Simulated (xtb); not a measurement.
**Energy and gradient calculation, with input and output: CH4AlCl**

The run: energy and gradient calculation of CH4AlCl. Method and program: GFN2-xTB (xtb 6.7.1 later snapshot).

The geometry was optimised with GFN2-xTB.

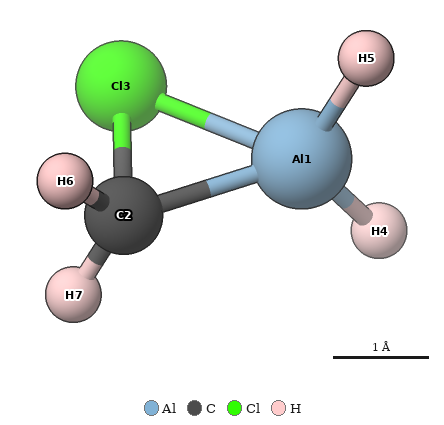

Figure 1. The structure as given in the input (ball-and-stick view, seen at a tilt; atoms are numbered from 1 in the order of the input). Sticks mark near contacts. Bond lengths as drawn: Al–C 2.01 Å, Al–Cl 2.21 Å, Al–H 1.54 Å, C–Cl 1.85 Å and C–H 1.09 Å.

### Summary

- outcome: converged
- electrons treated: 18
- total energy: −9.792862 hartree
- dispersion energy: −0.003587 hartree
- basis functions: 28
- largest force: 0.001 eV/Å
- HOMO: −10.94 eV
- LUMO: −5.69 eV
- dipole moment: 1.57 D
- hardware: 1 thread of Arm Neoverse V2, 24 GiB of memory available, shared host
- peak memory: 0.072 GiB

Settings chosen away from the usual ones: method = gfn2-xtb; task = gradient; x = {"accuracy": 0.1}; geo = {"prev": "A"}.

### Input (mol.coord)
```
$coord
     -1.261940208764      0.285329747557     -1.485683781920  al
      1.660861393672      0.017177610473      0.926003595589  c
     -1.259634742892     -1.205626370250      2.420720268384  cl
     -1.726000253188     -1.843371142789     -3.420801128059  h
     -2.757507258315      2.780543019774     -1.655532366001  h
      2.331903140527      1.506168413110      2.188756386587  h
      3.012280134437     -1.540183483354      1.026537025419  h
$end
```

### File .CHRG
```
0
```

### File .UHF
```
0
```

Launched with:
```bash
xtb mol.coord --grad --acc 0.1 --gfn 2 | tee out.txt
```

### Output
```
* xtb version 6.7.1
   ID    Z sym.   atoms
    1   13 al     1
    2    6 c      2
    3   17 cl     3
    4    1 h      4-7

           -------------------------------------------------
          |                Calculation Setup                |
           -------------------------------------------------

          program call               : xtb mol.coord --grad --acc 0.1 --gfn 2
          coordinate file            : mol.coord
          omp threads                :                     1

           -------------------------------------------------
          |                 G F N 2 - x T B                 |
           -------------------------------------------------

      * Hamiltonian:
        H0-scaling (s, p, d)           1.850000    2.230000    2.230000
        zeta-weighting                 0.500000
      * Dispersion:
        s8                             2.700000
        a1                             0.520000
        a2                             5.000000
        s9                             5.000000
      * Repulsion:
        kExp                           1.500000    1.000000
        rExp                           1.000000
      * Coulomb:
        alpha                          2.000000
        third order                    shell-resolved
        anisotropic                    true
        a3                             3.000000
        a5                             4.000000
        cn-shift                       1.200000
        cn-exp                         4.000000
        max-rad                        5.000000

          ...................................................
          :                      SETUP                      :
          :.................................................:
          :  # basis functions                  28          :
          :  # atomic orbitals                  26          :
          :  # shells                           12          :
          :  # electrons                        18          :
          :  max. iterations                   250          :
          :  Hamiltonian                  GFN2-xTB          :
          :  restarted?                      false          :
          :  GBSA solvation                  false          :
          :  PC potential                    false          :
          :  electronic temp.          300.0000000     K    :
          :  accuracy                    0.1000000          :
          :  -> integral cutoff          0.3500000E+02      :
          :  -> integral neglect         0.1000000E-08      :
          :  -> SCF convergence          0.1000000E-06 Eh   :
          :  -> wf. convergence          0.1000000E-04 e    :
          :  Broyden damping             0.4000000          :
          :  net charge                          0          :
          :  unpaired electrons                  0          :
          ...................................................

 iter      E             dE          RMSdq      gap      omega  full diag
   1     -9.7772357 -0.977724E+01  0.130E+01    4.41       0.0  T
   2     -9.8303154 -0.530796E-01  0.982E+00    5.18       1.0  T
   3     -9.8414827 -0.111673E-01  0.556E+00    4.84       1.0  T
   4     -9.8481754 -0.669272E-02  0.182E+00    4.99       1.0  T
   5     -9.8515503 -0.337493E-02  0.863E-01    5.31       1.0  T
   6     -9.8527277 -0.117736E-02  0.417E-01    5.27       1.0  T
   7     -9.8530071 -0.279435E-03  0.179E-01    5.28       1.0  T
   8     -9.8530503 -0.432008E-04  0.101E-01    5.27       1.0  T
   9     -9.8530680 -0.176145E-04  0.676E-02    5.26       1.0  T
  10     -9.8530796 -0.116856E-04  0.169E-02    5.26       2.2  T
  11     -9.8530797 -0.696289E-07  0.317E-03    5.26      11.9  T
  12     -9.8530797 -0.212126E-08  0.216E-03    5.26      17.5  T
  13     -9.8530797 -0.601274E-08  0.172E-03    5.26      22.0  T
  14     -9.8530797 -0.752960E-08  0.574E-04    5.26      65.8  T
  15     -9.8530797 -0.164450E-09  0.259E-04    5.26     146.0  T
  16     -9.8530797 -0.171973E-09  0.964E-05    5.26     392.3  T
  17     -9.8530797 -0.425793E-11  0.321E-05    5.26    1176.0  T

   *** convergence criteria satisfied after 17 iterations ***

         #    Occupation            Energy/Eh            Energy/eV
      -------------------------------------------------------------
         1        2.0000           -1.0804623             -29.4009
       ...           ...                  ...                  ...
         3        2.0000           -0.5316817             -14.4678
         4        2.0000           -0.5102839             -13.8855
         5        2.0000           -0.5018704             -13.6566
         6        2.0000           -0.4543259             -12.3628
         7        2.0000           -0.4484071             -12.2018
         8        2.0000           -0.4058430             -11.0436
         9        2.0000           -0.4022121             -10.9447 (HOMO)
        10                         -0.2089737              -5.6865 (LUMO)
        11                         -0.1896111              -5.1596
        12                         -0.1769524              -4.8151
        13                         -0.1462253              -3.9790
        14                         -0.1367940              -3.7224
       ...                                ...                  ...
        26                          0.9999428              27.2098
      -------------------------------------------------------------
                  HL-Gap            0.1932384 Eh            5.2583 eV
             Fermi-level           -0.3055929 Eh           -8.3156 eV

 SCC (total)                   0 d,  0 h,  0 min,  0.004 sec
 SCC setup                      ...        0 min,  0.000 sec (  1.400%)
 Dispersion                     ...        0 min,  0.000 sec (  0.556%)
 classical contributions        ...        0 min,  0.000 sec (  0.455%)
 integral evaluation            ...        0 min,  0.000 sec ( 12.128%)
 iterations                     ...        0 min,  0.002 sec ( 65.450%)
 molecular gradient             ...        0 min,  0.001 sec ( 18.649%)
 printout                       ...        0 min,  0.000 sec (  1.095%)

         :::::::::::::::::::::::::::::::::::::::::::::::::::::
         ::                     SUMMARY                     ::
         :::::::::::::::::::::::::::::::::::::::::::::::::::::
         :: total energy              -9.792861934062 Eh    ::
         :: gradient norm              0.000027111907 Eh/a0 ::
         :: HOMO-LUMO gap              5.258284484975 eV    ::
         ::.................................................::
         :: SCC energy                -9.853078800848 Eh    ::
         :: -> isotropic ES            0.029077826503 Eh    ::
         :: -> anisotropic ES          0.003192295630 Eh    ::
         :: -> anisotropic XC         -0.000555855431 Eh    ::
         :: -> dispersion             -0.003587020174 Eh    ::
         :: repulsion energy           0.060216866786 Eh    ::
         :: add. restraining           0.000000000000 Eh    ::
         :: total charge               0.000000000000 e     ::
         :::::::::::::::::::::::::::::::::::::::::::::::::::::

           -------------------------------------------------
          |                Property Printout                |
           -------------------------------------------------

    * Orbital Energies and Occupations

         #    Occupation            Energy/Eh            Energy/eV
      -------------------------------------------------------------
         1        2.0000           -1.0804623             -29.4009
         2        2.0000           -0.6041328             -16.4393
         3        2.0000           -0.5316817             -14.4678
         4        2.0000           -0.5102839             -13.8855
         5        2.0000           -0.5018704             -13.6566
         6        2.0000           -0.4543259             -12.3628
         7        2.0000           -0.4484071             -12.2018
         8        2.0000           -0.4058430             -11.0436
         9        2.0000           -0.4022121             -10.9447 (HOMO)
        10                         -0.2089737              -5.6865 (LUMO)
        11                         -0.1896111              -5.1596
        12                         -0.1769524              -4.8151
        13                         -0.1462253              -3.9790
        14                         -0.1367940              -3.7224
        15                         -0.1001894              -2.7263
        16                         -0.0194208              -0.5285
        17                         -0.0174307              -0.4743
        18                         -0.0126360              -0.3438
        19                          0.0036501               0.0993
        20                          0.0491220               1.3367
       ...                                ...                  ...
        26                          0.9999428              27.2098
      -------------------------------------------------------------
                  HL-Gap            0.1932384 Eh            5.2583 eV
             Fermi-level           -0.3055929 Eh           -8.3156 eV

     #   Z          covCN         q      C6AA      α(0)
     1  13          3.360     0.353    93.708    19.726
     2   6          3.561    -0.123    23.834     7.117
     3  17          1.641    -0.053   100.848    15.364
     4   1          0.882    -0.155     7.986     4.424
     5   1          0.882    -0.155     7.986     4.424
     6   1          0.924     0.067     2.124     2.279
     7   1          0.924     0.067     2.124     2.279

 Mol. C6AA /au·bohr⁶  :       1077.317447
 Mol. C8AA /au·bohr⁸  :      45347.575016
 Mol. α(0) /au        :         55.612824

Wiberg/Mayer (AO) data.
largest (>0.10) Wiberg bond orders for each atom

 ---------------------------------------------------------------------------
     #   Z sym  total        # sym  WBO       # sym  WBO       # sym  WBO
 ---------------------------------------------------------------------------
     1  13      3.284 --     4      0.890     5      0.890     2      0.835
                             3      0.591
     2   6      3.640 --     7      0.950     6      0.950     3      0.846
                             1      0.835
     3  17      1.470 --     2      0.846     1      0.591
     4   1      0.976 --     1      0.890
     5   1      0.976 --     1      0.890
     6   1      0.996 --     2      0.950
     7   1      0.996 --     2      0.950
 ---------------------------------------------------------------------------

Topologies differ in total number of bonds
Writing topology from bond orders to xtbtopo.mol

molecular dipole:
                 x           y           z       tot (Debye)
 q only:        0.469       0.015       0.235
   full:        0.451      -0.059       0.419       1.573
molecular quadrupole (traceless):
                xx          xy          yy          xz          yz          zz
 q only:        0.941       0.614      -0.453      -0.665      -0.220      -0.488
  q+dip:        0.715      -0.357       0.189       1.020       0.791      -0.904
   full:        1.890       1.452      -1.887      -1.121      -1.280      -0.003

           -------------------------------------------------
          | TOTAL ENERGY               -9.792861934062 Eh   |
          | GRADIENT NORM               0.000027111907 Eh/α |
          | HOMO-LUMO GAP               5.258284484975 eV   |
           -------------------------------------------------

------------------------------------------------------------------------
------------------------------------------------------------------------
 total:
 *  cpu-time:     0 d,  0 h,  0 min,  0.010 sec
 * ratio c/w:     1.000 speedup
 SCF:
 *  cpu-time:     0 d,  0 h,  0 min,  0.004 sec
 * ratio c/w:     1.000 speedup
```

### Standard error
```
normal termination of xtb
```
